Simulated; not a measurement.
# NaNF6 (built on the sites of a database entry of NaSbF6): the cell at rest

Task: relax NaNF6 (built on the sites of a database entry of NaSbF6) tightly.

Program: an electronic-structure code. Level of theory: DFT PBEsol, scalar-relativistic, plane waves, PAW. Results are calculated unless marked as measured.

The structure was built from a prototype and need not be the compound's stable phase.

**1. The starting structure**

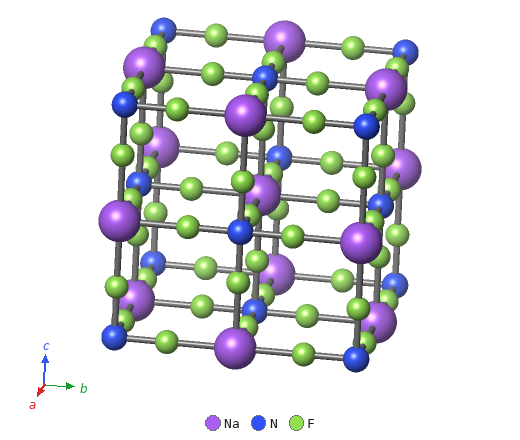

The starting structure, seen slightly off an axis (sodium purple, nitrogen blue, fluorine green). This picture shows the conventional cell, with its axes. Some periodic images of atoms are drawn too.

Structure file:

```
Na N F
1.0
     0.00000    3.75147    3.75147
     3.75147    0.00000    3.75147
     3.75147    3.75147    0.00000
Na N F
1 1 6
Direct
  0.50000 0.50000 0.50000
  0.00000 0.00000 0.00000
  0.78300 0.21700 0.21700
  0.21700 0.78300 0.21700
  0.21700 0.78300 0.78300
  0.78300 0.21700 0.78300
  0.21700 0.21700 0.78300
  0.78300 0.78300 0.21700
```

**2. Probe on a coarse mesh**

First a cheap look: the gap decides the mesh and the occupations, the pressure tells how far the cell has to move.

input.yaml reads:

```yaml
crystal:
  lattice:
    - [0.0, 3.75147, 3.75147]
    - [3.75147, 0.0, 3.75147]
    - [3.75147, 3.75147, 0.0]
  atoms:
    - { symbol: Na, position: [0.5, 0.5, 0.5] }
    - { symbol: "N", position: [0.0, 0.0, 0.0] }
    - { symbol: F, position: [0.783, 0.217, 0.217] }
    - { symbol: F, position: [0.217, 0.783, 0.217] }
    - { symbol: F, position: [0.217, 0.783, 0.783] }
    - { symbol: F, position: [0.783, 0.217, 0.783] }
    - { symbol: F, position: [0.217, 0.217, 0.783] }
    - { symbol: F, position: [0.783, 0.783, 0.217] }
kpoints:
  mp_grid: { grid: [4, 4, 4] }
hamiltonian:
  xc: pbesol
scf:
  occupations: { method: gaussian, width: 0.1 }
output:
  forces: true
  stress: true
  eigenvalues: true
```

Run with:

```bash
$ dft run input.yaml --threads 8 --pin off --max-ram 14336MiB --backend cpu --events-out ev --progress --plain --runs-dir out
```

Numbers of over 12 decimals in the logs are rounded to 6 here.

Output:

```text
Engine: dft, aarch64-unknown-linux-gnu
Pseudopotentials: kind: paw
Pseudopotential: Na, paw, valence charge 9, recommended cutoff 420 eV (normal), Na.paw
Pseudopotential: N, paw, valence charge 5, recommended cutoff 420 eV (normal), N.paw
Pseudopotential: F, paw, valence charge 7, recommended cutoff 420 eV (normal), F.paw
Functional definition: PBEsol
  exchange = pbesol_x
[...]
k-point 0: bands = [... 24 lower, -2.4716, -1.5779, -1.5779, -1.5779, -0.8383, 3.0519, 3.0519, 3.0519, ... 1 higher]
  k-point 1: bands = [... 24 lower, -2.4121, -1.6906, -1.6906, -1.6455, -0.5070, 2.8923, 3.1679, 3.1679, ... 1 higher]
  k-point 2: bands = [... 24 lower, -2.3396, -1.8008, -1.8008, -1.7257, -0.2034, 2.7144, 3.2786, 3.2786, ... 1 higher]
  k-point 7: bands = [... 24 lower, -2.6146, -2.0261, -1.7783, -1.7783, -0.1339, 3.1038, 3.2457, 3.2457, ... 1 higher]
[key lines of the parts left out:]
SCF converged after 7 iterations
Free energy (F): -6644.973917 eV
Fermi energy:    -1.193156 eV
P = ⅓ Tr σ = -3.9112 GPa (-39.112 kbar)
```

Run time: 0.93 s. Hardware: 8 threads of Arm Neoverse V2, shared host; peak memory 0.39 GiB; 2.6 s of CPU time.

A gap read on the k-mesh alone can miss the band edges.

This step gave:

```
pressure           : -3.911 GPa
volume per atom    : 13.20 Å³
gap on the k-mesh  : 0.7396 eV
direct gap on mesh : 0.7396 eV
```

The coarse mesh shows a gap of 0.74 eV and a pressure of -3.9 GPa.

**3. Coarse relaxation**

The start is far from rest, so a relaxation with loose tolerances brings it close first.

input.yaml, as its differences from that of step 2:

```diff
@@ -15,3 +15,3 @@
 kpoints:
-  mp_grid: { grid: [4, 4, 4] }
+  mp_grid: { grid: [6, 6, 6] }
 hamiltonian:
@@ -24 +24,6 @@
   eigenvalues: true
+relax:
+  adjacent_minimum: "off"
+  f_tol: 0.05
+  max_steps: 80
+  cell: { stress_tol: 0.5 }
```

Output:

```text
[...]
Crystal: 8 atoms, lattice volume = 105.593 Å³
Basis set: ecut = 420 eV, 2085 PW (Γ), exchange–correlation on 72×72×72 points (8 copies of the dense FFT grid, shifted against one another)
Bands: 36, of which v1, the nominal top of the filled ones, is band 28 counted from 1 (27 counted from 0)
Symmetry: 48 space group operations
[...]
k-points: 16 of 216
[...]
- { symbol: N, position: [-4.858935037441999e-19, -1.078358445112593e-18, 6.954237878866802e-19] }
    - { symbol: F, position: [0.798965, 0.201035, 0.201035] }
    - { symbol: F, position: [0.201035, 0.798965, 0.201035] }
    - { symbol: F, position: [0.201035, 0.798965, 0.798965] }
    - { symbol: F, position: [0.798965, 0.201035, 0.798965] }
    - { symbol: F, position: [0.201035, 0.201035, 0.798965] }
    - { symbol: F, position: [0.798965, 0.798965, 0.201035] }
[key lines of the parts left out:]
SCF converged after 6 iterations
Free energy (F): -6645.592976 eV
Fermi energy:    -0.871856 eV
P = ⅓ Tr σ = 0.3895 GPa (3.895 kbar)
```

The job ended after 5.1 s (8 threads; peak memory 0.5 GiB).

The steps of the relaxation:

| step | energy less that of the first step (eV) | largest force component (eV/Å) | pressure (GPa) | volume (Å³) |
| --- | --- | --- | --- | --- |
| 1 | 0.0000 | 1.9687 | -3.91 | 105.59 |
| 2 | -0.3608 | 1.1999 | -1.61 | 105.93 |
| 3 | -0.5515 | 0.2806 | 1.86 | 110.53 |
| 4 | -0.5509 | 0.0590 | -0.35 | 113.17 |
| 5 | -0.5534 | 0.0016 | -0.01 | 112.80 |
| 6* | -0.6095 | 0.0008 | 0.85 | 112.80 |
| 7 | -0.6050 | 0.0014 | 0.29 | 115.20 |
| 8* | -0.6191 | 0.0004 | 0.39 | 115.20 |

Relaxation steps marked * repeat the geometry before them on a plane-wave basis chosen anew for their cell, so energy and pressure can jump there.

The run keeps the 48 symmetry operations that it works with, so distortions that break them were not tested.

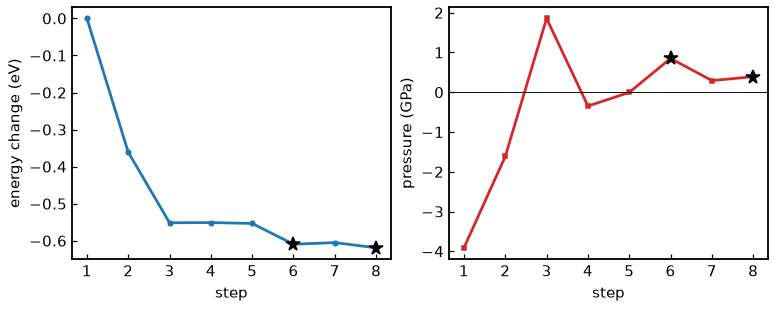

Energy and pressure along the relaxation. Stars mark steps on a basis chosen anew.

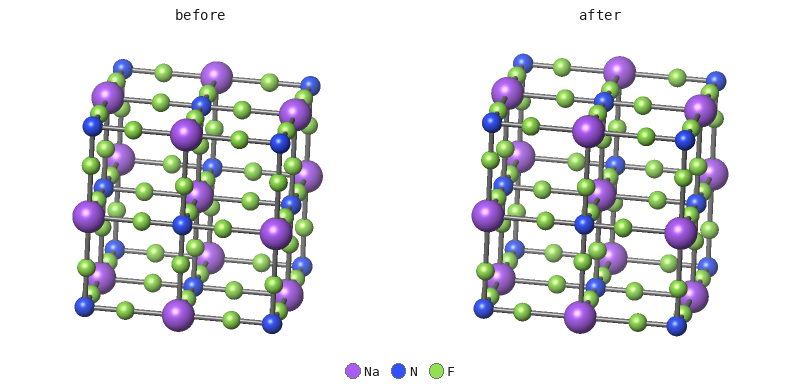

Before and after, at one scale.

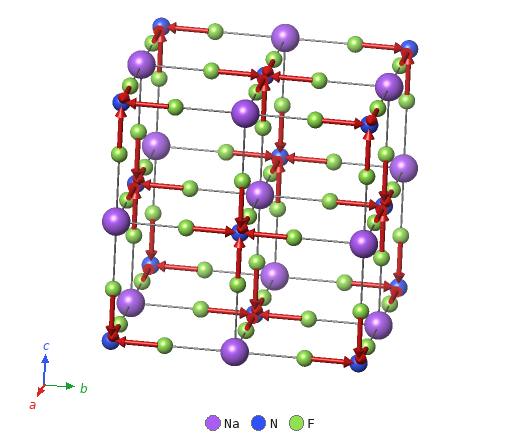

Displacements in the relaxation, exaggerated, measured against the changing cell; the longest in the cell stands for 0.12 Å. Some periodic images of atoms are drawn too.

| conventional cell, symmetrised | before | after | change |
| --- | --- | --- | --- |
| a (Å) | 7.503 | 7.724 | +2.9 % |
| b (Å) | 7.503 | 7.724 | +2.9 % |
| c (Å) | 7.503 | 7.724 | +2.9 % |
| volume (Å³/atom) | 13.20 | 14.40 | +9.1 % |

The atoms that moved most (Å, as changes of fractional coordinates times the final cell):

| atom | dx | dy | dz | length |
| --- | --- | --- | --- | --- |
| F3 | -0.123 | 0.000 | 0.000 | 0.123 |
| F4 | 0.000 | -0.123 | 0.000 | 0.123 |
| F7 | 0.000 | 0.000 | -0.123 | 0.123 |
| F5 | 0.123 | 0.000 | 0.000 | 0.123 |
| F6 | 0.000 | 0.123 | 0.000 | 0.123 |
| F8 | 0.000 | 0.000 | 0.123 | 0.123 |

Numbers from this step:

```
pressure           : 0.3895 GPa
gap on the k-mesh  : 1.880 eV
volume per atom    : 14.40 Å³
direct gap on mesh : 1.880 eV
```

In this step the volume went from 13.20 to 14.40 Å³/atom.

**4. Relaxation**

Harmonic phonons are second derivatives at a point where the forces vanish, and they are wanted at zero stress, so atoms and cell are relaxed first.

input.yaml reads:

```yaml
crystal:
  lattice:
    - [0.0, 3.8619349226, 3.8619349226]
    - [3.8619349226, 0.0, 3.8619349226]
    - [3.8619349226, 3.8619349226, 0.0]
  atoms:
    - { symbol: Na, position: [0.5, 0.5, 0.5] }
    - { symbol: "N", position: [0.0, 0.0, 0.0] }
    - { symbol: F, position: [0.7989653217, 0.2010346783, 0.2010346783] }
    - { symbol: F, position: [0.2010346783, 0.7989653217, 0.2010346783] }
    - { symbol: F, position: [0.2010346783, 0.7989653217, 0.7989653217] }
    - { symbol: F, position: [0.7989653217, 0.2010346783, 0.7989653217] }
    - { symbol: F, position: [0.2010346783, 0.2010346783, 0.7989653217] }
    - { symbol: F, position: [0.7989653217, 0.7989653217, 0.2010346783] }
kpoints:
  mp_grid: { grid: [6, 6, 6] }
hamiltonian:
  xc: pbesol
scf:
  occupations: { method: gaussian, width: 0.02 }
output:
  forces: true
  stress: true
  eigenvalues: true
  write_density: true
  write_potential: true
  elf: true
  volumetric_format: npy
relax:
  adjacent_minimum: "off"
  f_tol: 0.005
  max_steps: 80
  cell: { stress_tol: 0.05 }
```

Output:

```text
[...]
Crystal: 8 atoms, lattice volume = 115.198 Å³
Basis set: ecut = 420 eV, 2229 PW (Γ), exchange–correlation on 80×80×80 points (8 copies of the dense FFT grid, shifted against one another)
Bands: 36, of which v1, the nominal top of the filled ones, is band 28 counted from 1 (27 counted from 0)
Symmetry: 48 space group operations
[...]
k-points: 16 of 216
[...]
SCF iter   1: F=—  HF=-6645.601377 eV  |F-HF|=—  |Δ(HF+E_count)|=         —  Δρ=9.00e-3  dr2=3.48e-2  ethr=1.77e-3  ⟨swp⟩=6.1  Hψ=2252  notcnv=0
[...]
SCF iter   7: F=-6645.592976 eV  HF=-6645.592976 eV  |F-HF|=4.82e-8  |Δ(HF+E_count)|=   1.38e-6  Δρ=4.32e-6  dr2=3.74e-8  ethr=1.79e-10  ⟨swp⟩=10.4  Hψ=3804  notcnv=0
SCF 1 converged in 7 iterations: F = -6645.592976 eV  dr2 = 3.74e-8
[...]
relax step   1: F+E_penalty+E_count = -6645.59297596 eV  Δ(F+E_penalty+E_count) = +0.000e0 eV  max|allowed force component| = 3.993e-4 eV/Å  Δτ_max = 0.0000 Å  P = +0.389 GPa  Ω = 115.198 Å³  (7 SCF iters, dr2 threshold 1.00e-7 eV, accepted)
Crystal: 8 atoms, lattice volume = 115.771 Å³
[...]
SCF iter   5: F=-6645.591289 eV  HF=-6645.591289 eV  |F-HF|=7.99e-8  |Δ(HF+E_count)|=   1.36e-6  Δρ=1.77e-5  dr2=3.58e-7  ethr=6.77e-10  ⟨swp⟩=6.6  Hψ=3646  notcnv=0
SCF 2 converged in 5 iterations: F = -6645.591289 eV  dr2 = 3.58e-7
relax step   2: F+E_penalty+E_count = -6645.59128922 eV  Δ(F+E_penalty+E_count) = +1.687e-3 eV  max|allowed force component| = 5.658e-3 eV/Å  Δτ_max = 0.0020 Å  P = +0.224 GPa  Ω = 115.771 Å³  energy of the carried Pulay correction = -2.818e-3 eV  (5 SCF iters, dr2 threshold 3.79e-7 eV, accepted)
Crystal: 8 atoms, lattice volume = 116.739 Å³
Basis set: ecut = 420 eV, 2277 PW (Γ), exchange–correlation on 80×80×80 points (8 copies of the dense FFT grid, shifted against one another)
[...]
SCF iter   6: F=-6645.587302 eV  HF=-6645.587302 eV  |F-HF|=3.94e-8  |Δ(HF+E_count)|=   1.79e-7  Δρ=1.10e-5  dr2=1.13e-7  ethr=2.24e-10  ⟨swp⟩=5.6  Hψ=3463  notcnv=0
SCF 3 converged in 6 iterations: F = -6645.587302 eV  dr2 = 1.13e-7
relax step   3: F+E_penalty+E_count = -6645.58730160 eV  Δ(F+E_penalty+E_count) = +3.988e-3 eV  max|allowed force component| = 3.683e-3 eV/Å  Δτ_max = 0.0038 Å  P = -0.011 GPa  Ω = 116.739 Å³  energy of the carried Pulay correction = -7.550e-3 eV  (6 SCF iters, dr2 threshold 1.25e-7 eV, accepted)
[...]
relax step   4: F+E_penalty+E_count = -6645.59430297 eV  Δ(F+E_penalty+E_count) = -7.001e-3 eV  max|allowed force component| = 3.084e-3 eV/Å  Δτ_max = 0.0000 Å  P = +0.121 GPa  Ω = 116.739 Å³  stress off target by 1.21e-1 GPa  SCF on the basis re-selected at this cell (its energy is not comparable with the rows above)  (7 SCF iters)
[...]
relax step   5: F+E_penalty+E_count = -6645.59188080 eV  Δ(F+E_penalty+E_count) = +2.422e-3 eV  max|allowed force component| = 4.576e-4 eV/Å  Δτ_max = 0.0021 Å  P = +0.027 GPa  Ω = 117.273 Å³  energy of the carried Pulay correction = -2.690e-3 eV  (6 SCF iters, dr2 threshold 3.66e-8 eV, accepted)
[...]
relax step   6: F+E_penalty+E_count = -6645.59569903 eV  Δ(F+E_penalty+E_count) = -3.818e-3 eV  max|allowed force component| = 3.056e-4 eV/Å  Δτ_max = 0.0000 Å  P = +0.050 GPa  Ω = 117.273 Å³  stress off target by 5.01e-2 GPa  SCF on the basis re-selected at this cell (its energy is not comparable with the rows above)  (7 SCF iters)
[...]
relax step   7: F+E_penalty+E_count = -6645.59426446 eV  Δ(F+E_penalty+E_count) = +1.435e-3 eV  max|allowed force component| = 2.283e-4 eV/Å  Δτ_max = 0.0012 Å  P = +0.001 GPa  Ω = 117.575 Å³  energy of the carried Pulay correction = -1.483e-3 eV  (7 SCF iters, dr2 threshold 6.29e-9 eV, accepted)
[...]
SCF iter   6: F=-6645.595447 eV  HF=-6645.595447 eV  |F-HF|=3.17e-10  |Δ(HF+E_count)|=   1.47e-8  Δρ=2.14e-7  dr2=7.01e-11  ethr=1.00e-12  ⟨swp⟩=5.0  Hψ=2292  notcnv=0
SCF 8 converged in 6 iterations: F = -6645.595447 eV  dr2 = 7.01e-11
relax step   8: F+E_penalty+E_count = -6645.59544669 eV  Δ(F+E_penalty+E_count) = -1.182e-3 eV  max|allowed force component| = 3.422e-4 eV/Å  Δτ_max = 0.0000 Å  P = +0.006 GPa  Ω = 117.575 Å³  stress off target by 6.49e-3 GPa  SCF on the basis re-selected at this cell (its energy is not comparable with the rows above)  (6 SCF iters)
[...]
SCF converged after 6 iterations
Free energy (F): -6645.595447 eV
[...]
Internal energy: -6645.595447 eV  (E = F + TS)
E sigma→0 (E₀):  -6645.595447 eV
Fermi energy:    -1.001578 eV
[...]
--- Forces (eV/Å), atoms counted from 1 ---
  atom   1  Na     0.00000000     0.00000000     0.00000000
  atom   2  N      0.00000000     0.00000000     0.00000000
  atom   3  F      0.00034215     0.00000000     0.00000000
  atom   4  F      0.00000000     0.00034215    -0.00000000
  atom   5  F     -0.00034215    -0.00000000    -0.00000000
  atom   6  F     -0.00000000    -0.00034215    -0.00000000
  atom   7  F      0.00000000     0.00000000     0.00034215
  atom   8  F     -0.00000000    -0.00000000    -0.00034215
  max |Σ_I F_I| component: 4.88e-18 eV/Å
--- Stress (GPa, compression-positive) ---
        0.006487      -0.000000      -0.000000
       -0.000000       0.006487      -0.000000
       -0.000000      -0.000000       0.006487
  P = ⅓ Tr σ = 0.0065 GPa (0.065 kbar)
--- Band table (eV; the first three rows and the last of 16) ---
  k-point 0: bands = [... 24 lower, -2.9917, -1.9408, -1.9408, -1.9408, -0.0626, 3.6983, 3.6983, 3.6983, ... 4 higher]
  k-point 1: bands = [... 24 lower, -2.9760, -1.9739, -1.9739, -1.9596, 0.0698, 3.6039, 3.7580, 3.7580, ... 4 higher]
  k-point 2: bands = [... 24 lower, -2.9431, -2.0373, -2.0373, -1.9988, 0.3337, 3.4077, 3.8761, 3.8761, ... 4 higher]
  k-point 15: bands = [... 24 lower, -3.0694, -2.1779, -2.1149, -1.9991, 0.5453, 3.7505, 3.8463, 3.8951, ... 4 higher]
--- Relaxed structure (5 steps of the walk, 5 accepted, 3 SCFs on fresh bases) ---
[...]
cell:  # Å, volume = 117.5752 Å³
    - [0, 3.888319, 3.888319]
    - [3.888319, 0, 3.888319]
    - [3.888319, 3.888319, 0]
  atoms:
    - { symbol: Na, position: [0.5, 0.5, 0.5] }
    - { symbol: N, position: [1.0527774880482504e-19, 0, 0] }
    - { symbol: F, position: [0.800137, 0.199863, 0.199863] }
    - { symbol: F, position: [0.199863, 0.800137, 0.199863] }
    - { symbol: F, position: [0.199863, 0.800137, 0.800137] }
    - { symbol: F, position: [0.800137, 0.199863, 0.800137] }
    - { symbol: F, position: [0.199863, 0.199863, 0.800137] }
    - { symbol: F, position: [0.800137, 0.800137, 0.199863] }
```

Elapsed: 6 s, on 8 threads; peak memory 0.52 GiB; 37 s of CPU time.

(Part 1 of 2 ends here.)

[Logs are printed without paths, hosts, clocks, repeated set-up lines and the standing remarks that a program may print on its own settings, such as how far it seeks lower states.]

[Hosts, paths, dates, database ids (printed as entryN), source tags and the programs' standing remarks are cut or masked in the printed files.]
